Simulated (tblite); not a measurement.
**Geometry relaxation of C$_{6}$H$_{12}$**

The run: geometry relaxation of C$_{6}$H$_{12}$. Method and program: GFN2-xTB geometry optimisation, gas phase (tblite 0.8.0).

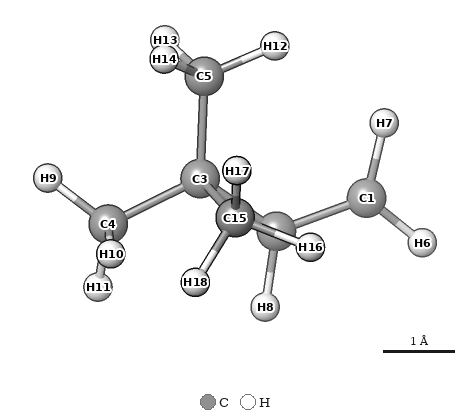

Fig. 1: The input geometry (ball-and-stick view, seen at a tilt; atoms are numbered from 1 in the order of the input).

Input:
```
{"job": {"kind": "relax", "xc": "GFN2-xTB", "basis": "xTB"}, "charge": 0, "multiplicity": 1}
C      2.086000     0.538600     0.265900
C      1.118100    -0.416800     0.109200
C     -0.241100    -0.169000    -0.050000
C     -1.178200    -1.288700    -0.145000
C     -0.830200     1.181200    -0.159000
H      3.112300     0.279000     0.398700
H      1.830900     1.617700     0.243800
H      1.449600    -1.465400     0.166800
H     -2.108900    -1.080100    -0.641300
H     -1.454000    -1.535300     0.936300
H     -0.709600    -2.216600    -0.527600
H     -0.170500     2.002800     0.105200
H     -1.132500     1.312400    -1.216000
H     -1.768800     1.248300     0.377900
C     -0.204000    -0.304000     1.470800
H      0.806600    -0.210900     1.999700
H     -0.806500     0.398700     2.111000
H     -0.533400    -1.320800     1.915100
```

The first line tells a small driver script what to run in tblite; the rest is the geometry in Å.

Run as:
```bash
OMP_NUM_THREADS=1 python <driver script> task.json out
```

Output:
```
step      E/eV     max force
  0    -511.01904    8.460
  1    -512.71098    4.425
  2    -513.38942    2.710
  3    -513.77752    1.640
  4    -514.02183    1.074
  5    -514.21805    0.988
  6    -514.38425    0.934
  7    -514.54854    0.880
  8    -514.66239    0.732
  9    -514.73401    0.655
 10    -514.78639    0.601
 11    -514.84041    0.727
 12    -514.89317    0.659
 13    -514.93669    0.535
 14    -514.96658    0.470
 15    -514.98968    0.375
 16    -515.01152    0.331
 17    -515.03166    0.260
 18    -515.04637    0.286
 19    -515.05742    0.245
 20    -515.06905    0.258
 21    -515.08054    0.202
 22    -515.09037    0.240
 23    -515.09862    0.268
 24    -515.10568    0.225
 25    -515.11173    0.175
 26    -515.11728    0.154
 27    -515.12268    0.168
 28    -515.12882    0.170
 29    -515.13664    0.227
 30    -515.14514    0.221
 31    -515.15273    0.180
 32    -515.15858    0.190
 33    -515.16280    0.160
 34    -515.16659    0.165
 35    -515.17216    0.146
 36    -515.17651    0.166
 37    -515.18144    0.178
 38    -515.18591    0.168
 39    -515.19092    0.195
 40    -515.19598    0.188
 41    -515.20367    0.248
 42    -515.21340    0.260
 43    -515.22655    0.259
 44    -515.23316    0.248
 45    -515.24132    0.198
 46    -515.24531    0.279
 47    -515.25073    0.172
 48    -515.25353    0.136
 49    -515.25591    0.093
 50    -515.25715    0.100
 51    -515.25981    0.118
 52    -515.26251    0.136
 53    -515.26613    0.173
 54    -515.26992    0.178
 55    -515.27401    0.126
 56    -515.27758    0.139
 57    -515.27936    0.336
 58    -515.28418    0.174
 59    -515.28819    0.145
 60    -515.29338    0.172
 61    -515.29817    0.198
 62    -515.30317    0.203
 63    -515.30730    0.186
 64    -515.30848    0.232
 65    -515.31114    0.120
 66    -515.31247    0.111
 67    -515.31438    0.098
 68    -515.31630    0.095
 69    -515.31852    0.129
 70    -515.32077    0.097
 71    -515.32237    0.074
 72    -515.32328    0.067
 73    -515.32386    0.060
 74    -515.32464    0.069
 75    -515.32533    0.057
 76    -515.32580    0.055
 77    -515.32624    0.050
 78    -515.32679    0.061
 79    -515.32733    0.046
 80    -515.32767    0.032
 81    -515.32782    0.029
 82    -515.32793    0.026
 83    -515.32803    0.023
 84    -515.32815    0.024
 85    -515.32827    0.024
 86    -515.32838    0.021
 87    -515.32850    0.024
 88    -515.32861    0.026
 89    -515.32873    0.028
 90    -515.32889    0.029
 91    -515.32913    0.039
 92    -515.32945    0.048
 93    -515.32987    0.042
 94    -515.33034    0.039
 95    -515.33082    0.041
 96    -515.33127    0.049
 97    -515.33167    0.046
 98    -515.33191    0.115
 99    -515.33228    0.065
100    -515.33274    0.034
101    -515.33349    0.065
102    -515.33413    0.078
103    -515.33501    0.072
104    -515.33621    0.080
105    -515.33784    0.112
106    -515.33955    0.159
107    -515.34103    0.092
108    -515.34167    0.233
109    -515.34318    0.077
110    -515.34380    0.054
111    -515.34469    0.062
112    -515.34504    0.053
113    -515.34551    0.056
114    -515.34590    0.051
115    -515.34628    0.039
116    -515.34664    0.050
117    -515.34695    0.039
118    -515.34731    0.032
119    -515.34745    0.025
120    -515.34769    0.021
121    -515.34791    0.023
122    -515.34809    0.026
123    -515.34823    0.033
124    -515.34831    0.021
125    -515.34839    0.027
126    -515.34848    0.025
127    -515.34856    0.027
128    -515.34864    0.022
129    -515.34871    0.019
130    -515.34879    0.019
131    -515.34887    0.017
132    -515.34895    0.017
133    -515.34901    0.019
134    -515.34907    0.018
135    -515.34912    0.014
136    -515.34915    0.013
137    -515.34918    0.010
```

Trajectory as extended XYZ (Å, eV, eV/Å), 6 of the 138 frames kept, from step=0 to step=137:
```
18
Properties=species:S:1:pos:R:3:forces:R:3 step=0 energy=-511.01904
C     2.0860    0.5386    0.2659   -1.3740  -0.4600  -1.1480
C     1.1181   -0.4168    0.1092    7.1450   0.8080  -2.9980
C    -0.2411   -0.1690   -0.0500   -2.2720   0.2980   4.1020
C    -1.1782   -1.2887   -0.1450   -2.2310  -3.2110  -0.7630
C    -0.8302    1.1812   -0.1590   -0.9060   1.2390  -2.6810
H     3.1123    0.2790    0.3987    0.1520  -0.0110   0.1570
H     1.8309    1.6177    0.2438    0.3910  -1.0420  -0.0500
H     1.4496   -1.4654    0.1668   -0.2380   0.4790  -0.2130
H    -2.1089   -1.0801   -0.6413   -0.1430   0.0420  -0.8160
H    -1.4540   -1.5353    0.9363   -1.4020  -0.6730  -3.1120
H    -0.7096   -2.2166   -0.5276   -0.3470   0.5140  -0.2670
H    -0.1705    2.0028    0.1052   -0.0710  -0.2190   0.0980
H    -1.1325    1.3124   -1.2160    0.2390   0.3740   0.1030
H    -1.7688    1.2483    0.3779    0.0260   0.0430   0.3120
C    -0.2040   -0.3040    1.4708    1.0340   0.0560   8.3960
H     0.8066   -0.2109    1.9997   -1.2760   0.3140  -0.1440
H    -0.8065    0.3987    2.1110   -0.0570  -0.1400  -0.9630
H    -0.5334   -1.3208    1.9151    1.3280   1.5900  -0.0120
18
Properties=species:S:1:pos:R:3:forces:R:3 step=27 energy=-515.12268
C     2.1181    0.4713   -0.0085   -0.0100   0.1100  -0.0910
C     1.1700   -0.4450    0.0292    0.0240   0.0390  -0.0700
C    -0.2697   -0.2157    0.4368    0.0580   0.0660  -0.0500
C    -1.1564   -1.3293   -0.1604    0.0520  -0.0010   0.0300
C    -0.7843    1.1347   -0.0848   -0.0280   0.0500   0.0070
H     3.1194    0.2629   -0.3458    0.0080  -0.1270   0.1100
H     1.9344    1.4944    0.2630   -0.0120   0.1240  -0.0100
H     1.4295   -1.4635   -0.2230   -0.0300  -0.0610  -0.0410
H    -1.7856   -0.9453   -0.9578   -0.0030   0.0340  -0.0280
H    -1.8030   -1.7788    0.5844   -0.0950   0.0510   0.1210
H    -0.5478   -2.1240   -0.5816    0.0160  -0.0760  -0.0080
H    -0.1853    1.9745    0.2543    0.0690  -0.0640   0.0980
H    -0.7955    1.1503   -1.1724    0.0970  -0.0360  -0.0210
H    -1.8018    1.2989    0.2599   -0.0760  -0.0380   0.0280
C    -0.3312   -0.2276    1.9779   -0.0330   0.0040  -0.0310
H     0.5605    0.2175    2.4151    0.0050   0.0180  -0.0870
H    -1.1873    0.3413    2.3293   -0.1150  -0.0540  -0.0010
H    -0.4182   -1.2457    2.3459    0.0730  -0.0380   0.0430
18
Properties=species:S:1:pos:R:3:forces:R:3 step=55 energy=-515.27401
C     2.0941    0.4451   -0.1035    0.0360   0.0150   0.0070
C     1.1443   -0.4661   -0.0137    0.0970   0.0390  -0.0090
C    -0.2708   -0.2037    0.4301   -0.0620   0.0060  -0.0800
C    -1.2011   -1.2733   -0.1439   -0.0820  -0.0550  -0.0470
C    -0.7733    1.1671   -0.0291   -0.0470   0.0400   0.0160
H     3.1084    0.1941   -0.3632   -0.0040  -0.0370  -0.0650
H     1.9086    1.4878    0.0890    0.0030   0.0150   0.0060
H     1.3737   -1.5068   -0.2111    0.0460   0.0480   0.0220
H    -1.4495   -1.0522   -1.1793    0.0670   0.0030  -0.0490
H    -2.1285   -1.3021    0.4227   -0.0420  -0.0450  -0.0090
H    -0.7405   -2.2567   -0.1132   -0.0320  -0.0650   0.0930
H    -0.3317    1.9558    0.5719   -0.0180   0.0850  -0.0310
H    -0.5332    1.3476   -1.0773    0.0200  -0.0700   0.0910
H    -1.8547    1.2089    0.0803   -0.0040   0.0790   0.0630
C    -0.2749   -0.2819    1.9646    0.0250   0.0610  -0.0040
H     0.2864    0.5488    2.3850    0.1150  -0.0270  -0.0060
H    -1.2821   -0.2303    2.3702   -0.0750  -0.0590  -0.0830
H     0.1906   -1.2112    2.2821   -0.0450  -0.0310   0.0850
18
Properties=species:S:1:pos:R:3:forces:R:3 step=82 energy=-515.32793
C     2.0884    0.4825   -0.1651    0.0010  -0.0030  -0.0040
C     1.1542   -0.4361   -0.0071    0.0080   0.0060   0.0030
C    -0.2663   -0.2024    0.4454   -0.0050  -0.0070  -0.0020
C    -1.1654   -1.2846   -0.1611   -0.0200  -0.0030  -0.0130
C    -0.7857    1.1749    0.0258    0.0020  -0.0020  -0.0020
H     3.0880    0.2204   -0.4697    0.0020   0.0010   0.0010
H     1.9101    1.5312    0.0001   -0.0080  -0.0010  -0.0180
H     1.4050   -1.4760   -0.1784   -0.0040   0.0060   0.0140
H    -1.1503   -1.2289   -1.2484    0.0050   0.0090   0.0240
H    -2.1925   -1.1554    0.1754    0.0140  -0.0130  -0.0110
H    -0.8299   -2.2765    0.1367   -0.0090   0.0170  -0.0010
H    -0.2493    1.9674    0.5400    0.0050   0.0070   0.0000
H    -0.6713    1.3155   -1.0464    0.0130  -0.0020  -0.0100
H    -1.8412    1.2671    0.2732    0.0010  -0.0050   0.0130
C    -0.3010   -0.3126    1.9767   -0.0040  -0.0020  -0.0040
H     0.3529    0.4335    2.4221    0.0000   0.0020   0.0100
H    -1.3127   -0.1526    2.3432   -0.0030  -0.0080   0.0050
H     0.0326   -1.2965    2.2993    0.0030  -0.0030  -0.0070
18
Properties=species:S:1:pos:R:3:forces:R:3 step=110 energy=-515.34380
C     2.0490    0.4713   -0.3390    0.0260   0.0150   0.0030
C     1.1866   -0.4251    0.1017    0.0010  -0.0110  -0.0040
C    -0.2510   -0.1914    0.4903   -0.0080  -0.0290   0.0050
C    -1.1230   -1.2455   -0.2037   -0.0320  -0.0250  -0.0130
C    -0.7416    1.2007    0.0969   -0.0200   0.0000   0.0190
H     3.0642    0.2023   -0.5824   -0.0150  -0.0170   0.0060
H     1.8016    1.5106   -0.4760   -0.0160  -0.0430  -0.0090
H     1.5092   -1.4538    0.2205   -0.0100   0.0300   0.0100
H    -1.0390   -1.1570   -1.2855   -0.0010  -0.0090   0.0250
H    -2.1677   -1.1136    0.0747    0.0320   0.0120  -0.0260
H    -0.8222   -2.2508    0.0858    0.0260   0.0230  -0.0170
H    -0.1540    1.9743    0.5825    0.0120   0.0120   0.0390
H    -0.6795    1.3395   -0.9794    0.0090  -0.0040  -0.0180
H    -1.7778    1.3230    0.4006   -0.0520   0.0160  -0.0030
C    -0.3740   -0.3702    2.0105    0.0160  -0.0010  -0.0050
H     0.2030    0.3906    2.5298    0.0280   0.0180   0.0120
H    -1.4138   -0.2865    2.3203    0.0030   0.0100  -0.0170
H    -0.0041   -1.3475    2.3140    0.0020   0.0030  -0.0090
18
Properties=species:S:1:pos:R:3:forces:R:3 step=137 energy=-515.34918
C     2.0272    0.4395   -0.4181    0.0030   0.0000  -0.0020
C     1.1956   -0.4110    0.1519   -0.0010   0.0040  -0.0020
C    -0.2494   -0.1814    0.5105    0.0010   0.0020   0.0060
C    -1.0902   -1.2315   -0.2280    0.0010   0.0050   0.0020
C    -0.7409    1.2168    0.1372    0.0010  -0.0030   0.0020
H     3.0471    0.1649   -0.6315    0.0060   0.0050  -0.0010
H     1.7435    1.4386   -0.6993   -0.0060   0.0000  -0.0010
H     1.5491   -1.4029    0.4088    0.0070   0.0020  -0.0010
H    -0.9813   -1.1127   -1.3041   -0.0080   0.0000   0.0010
H    -2.1420   -1.1248    0.0286   -0.0010   0.0030  -0.0030
H    -0.7714   -2.2367    0.0393   -0.0030  -0.0010   0.0030
H    -0.1565    1.9788    0.6478   -0.0030  -0.0050  -0.0050
H    -0.6690    1.3780   -0.9359    0.0080  -0.0020   0.0040
H    -1.7823    1.3326    0.4310    0.0060  -0.0010  -0.0080
C    -0.4003   -0.3826    2.0242   -0.0020  -0.0040   0.0010
H     0.1862    0.3570    2.5653   -0.0010  -0.0010  -0.0060
H    -1.4429   -0.2794    2.3170   -0.0010   0.0010   0.0060
H    -0.0567   -1.3723    2.3168   -0.0060  -0.0070   0.0030
```

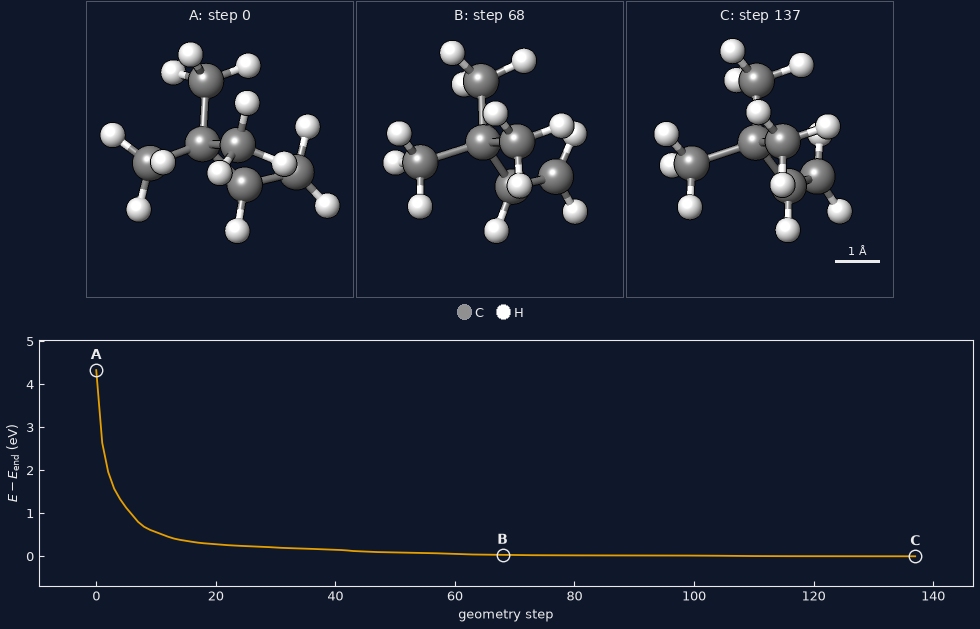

Fig. 2: Frames of the relaxation (ball-and-stick view, seen at a tilt) above the curves, on which the letters mark them (steps are counted from 0).

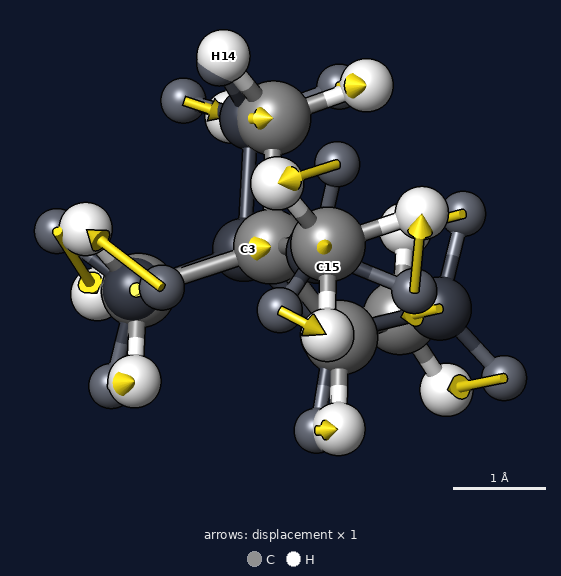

Fig. 3: Start (faint) and end (solid) with the displacements as yellow arrows, at true length (ball-and-stick view, seen at a tilt). The two geometries are laid on each other by the best rigid fit. H9 moves most after the best rigid fit: 1.33 Å. Largest moves by element: H 1.33 Å, C 0.67 Å. Among the contacts that change: C2–C3 1.391 → 1.506 Å, C3–C4 1.463 → 1.535 Å, C15–H18 1.157 → 1.088 Å, C15–H16 1.144 → 1.088 Å. Among the angles that change: C2–C3–C15 81.2° → 108.0°, C4–C3–C15 90.7° → 109.3°, C2–C3–C4 119.8° → 107.9°. After 137 geometry steps the energy has fallen by 4.330 eV. The largest force component goes from 8.4 to 0.008 eV/Å. (Atoms are counted from 1 in the order of the input.)

Key numbers:

| quantity | value |
| --- | --- |
| outcome | converged |
| total energy | −515.3492 eV |
| hardware | 1 CPU thread, shared host |
| wall time | 0.87 s |
| peak memory | 0.43 GiB |

Hardware used: one thread of Arm Neoverse V2. The machine was shared with other jobs.
